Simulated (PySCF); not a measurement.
NMR shielding calculation, with input and output: C$_{4}$H$_{5}$F

The run: NMR shielding calculation of C$_{4}$H$_{5}$F, SMILES C=CC(=C)F. Method and program: GIAO OPBE/pcSseg-1 NMR shielding, non-relativistic, gas phase (PySCF 2.14.0).

The geometry comes from this level: GFN2-xTB. It belongs to a series of runs on one base structure; here: OPBE/pcSseg-1; level_shift 0.1. Figures and captions count atoms from 1; the log counts them from 0 in places.

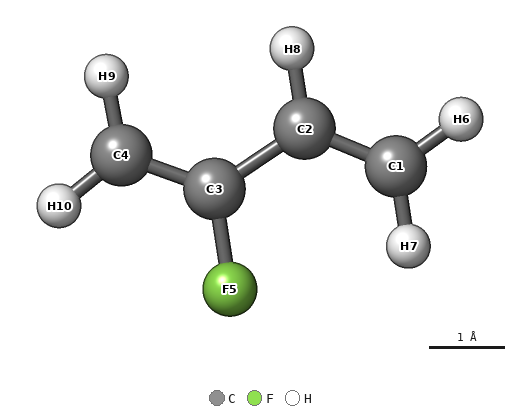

The structure as given in the input (ball-and-stick view, seen at a tilt; atoms are numbered from 1 in the order of the input).

Input file:
```
{"job": {"kind": "nmr", "xc": "OPBE", "basis": "pcSseg-1", "pop": true, "scf": {"level_shift": 0.1}}, "charge": 0, "multiplicity": 1}
C     -0.951742    -0.456050    -1.501561
C     -0.172238    -0.594611    -0.435315
C      0.200744     0.500357     0.439836
C      0.974818     0.421033     1.515989
F     -0.310389     1.705860     0.093495
H     -1.206804    -1.291926    -2.128787
H     -1.358768     0.502155    -1.778644
H      0.236989    -1.554637    -0.156158
H      1.397049    -0.517407     1.820713
H      1.199224     1.289881     2.107905
```

The first line tells a small driver script what to run in PySCF; the rest is the geometry in Å.

Machine: 1 CPU thread, shared host.

Launch command:
```bash
OMP_NUM_THREADS=1 python <driver script> task.json out
```

The program's output:
```
final grid: 83296 points
cycle   1  E = -255.0284341393  dE =  4.681e-01  |g| = 5.190e-01  |ddm| = 2.810e+00
cycle   2  E = -254.9977502064  dE =  3.068e-02  |g| = 7.058e-01  |ddm| = 8.606e-01
cycle   3  E = -255.0798327701  dE = -8.208e-02  |g| = 9.927e-02  |ddm| = 4.172e-01
cycle   4  E = -255.0824812362  dE = -2.648e-03  |g| = 2.292e-02  |ddm| = 9.733e-02
cycle   5  E = -255.0825540827  dE = -7.285e-05  |g| = 1.263e-02  |ddm| = 3.270e-02
cycle   6  E = -255.0825920986  dE = -3.802e-05  |g| = 1.792e-03  |ddm| = 8.692e-03
cycle   7  E = -255.0825926734  dE = -5.748e-07  |g| = 9.000e-04  |ddm| = 2.131e-03
cycle   8  E = -255.0825928119  dE = -1.385e-07  |g| = 4.112e-04  |ddm| = 6.091e-04
cycle   9  E = -255.0825928571  dE = -4.517e-08  |g| = 1.052e-04  |ddm| = 3.148e-04
cycle  10  E = -255.0825928606  dE = -3.523e-09  |g| = 3.132e-05  |ddm| = 1.153e-04
cycle  11  E = -255.0825928609  dE = -2.588e-10  |g| = 9.897e-06  |ddm| = 3.661e-05
level shift removed, Fock matrix diagonalised once more
converged SCF energy = -255.0825928609

GIAO shielding tensors (ppm)
atom      isotropic    diamagn.    paramagn.     s11        s22        s33       span
  0 C       70.451     252.909    -182.458    -30.659     65.028    176.985    207.645
  1 C       57.842     256.696    -198.854    -45.402     71.022    147.905    193.307
  2 C       22.536     249.410    -226.874    -68.160     58.579     77.188    145.348
  3 C       92.634     256.573    -163.940     10.758    107.243    159.900    149.141
  4 F      268.852     475.494    -206.643    154.243    273.459    378.854    224.611
  5 H       26.109      29.392      -3.283     23.879     25.741     28.706      4.827
  6 H       25.722      30.858      -5.137     22.948     24.657     29.560      6.611
  7 H       25.320      32.559      -7.239     23.503     23.983     28.475      4.972
  8 H       27.042      31.532      -4.490     25.224     25.860     30.042      4.818
  9 H       26.713      29.595      -2.882     24.536     25.293     30.309      5.773
```

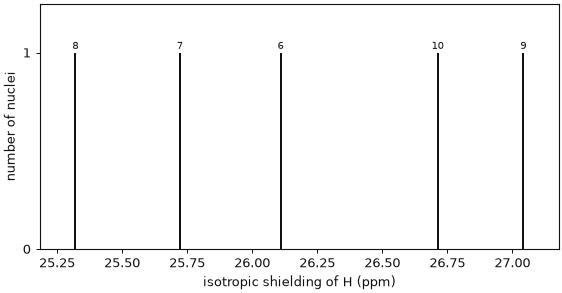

Isotropic shieldings of the hydrogen nuclei in this fixed geometry, labelled by atom number; shielding grows to the right, so chemical shift grows to the left. The least shielded is H8 (25.3 ppm), the most shielded H9 (27.0 ppm).

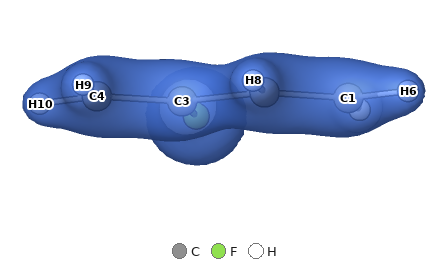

Isosurface of the electron density at 1 e/Å³ (blue), seen from the side. At this value the surface is in one piece. On the grid the lowest density along these lines, outside the cores, is 2.3 e/Å³ (C–C, 1.33 Å), 1.7 e/Å³ (C–F, 1.35 Å), 1.9 e/Å³ (C–H, 1.07 Å) and 1.9 e/Å³ (C–C, 1.45 Å).

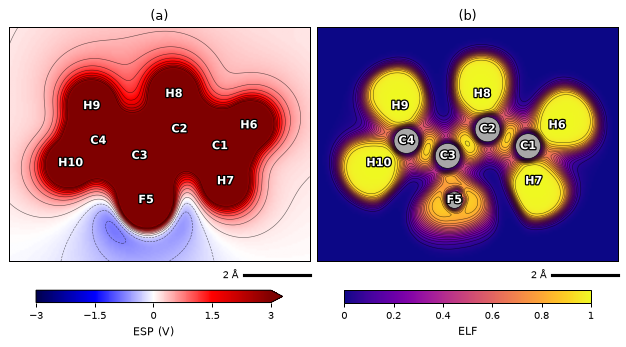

(a) molecular electrostatic potential; (b) electron localisation function on the molecular plane. Grey discs, where drawn, cover atomic cores. Atoms in the plane: C, F and H. C–C (1.33 Å): the ELF peaks at about 0.90 between the atoms (a double or triple bond). C–H (1.07 Å): the ELF climbs to about 1 towards the hydrogen, as it does in any bond to H; a covalent bond by its length. C–C (1.45 Å): the ELF peaks at about 0.95 between the atoms, which marks a shared electron pair.

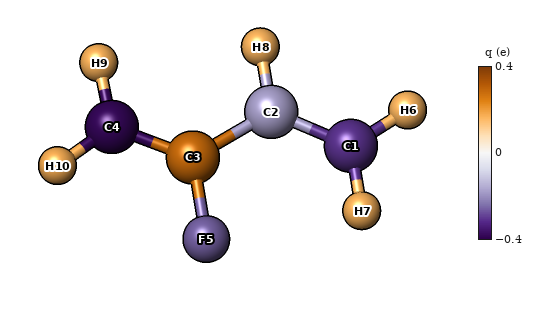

IAO charges, as the colour of each atom (ball-and-stick view, seen at a tilt; atoms are numbered from 1 in the order of the input). By element: C −0.38 to +0.28, F −0.26 and H +0.16 to +0.17 e.

Key numbers:

| quantity | value |
| --- | --- |
| outcome | converged |
| total energy | −255.082593 hartree |
| HOMO | −5.94 eV |
| LUMO | −1.88 eV |
| dipole moment | 1.30 D |
| isotropic shielding, C | 22.5 to 92.6 ppm |
| isotropic shielding, F | 268.9 ppm |
| isotropic shielding, H | 25.3 to 27.0 ppm |
| wall time | 13 s |
| peak memory | 0.43 GiB |

Settings chosen away from the usual ones: OPBE/pcSseg-1; level_shift 0.1.

Hardware used: one thread of Arm Neoverse V1. The machine was shared with other jobs.
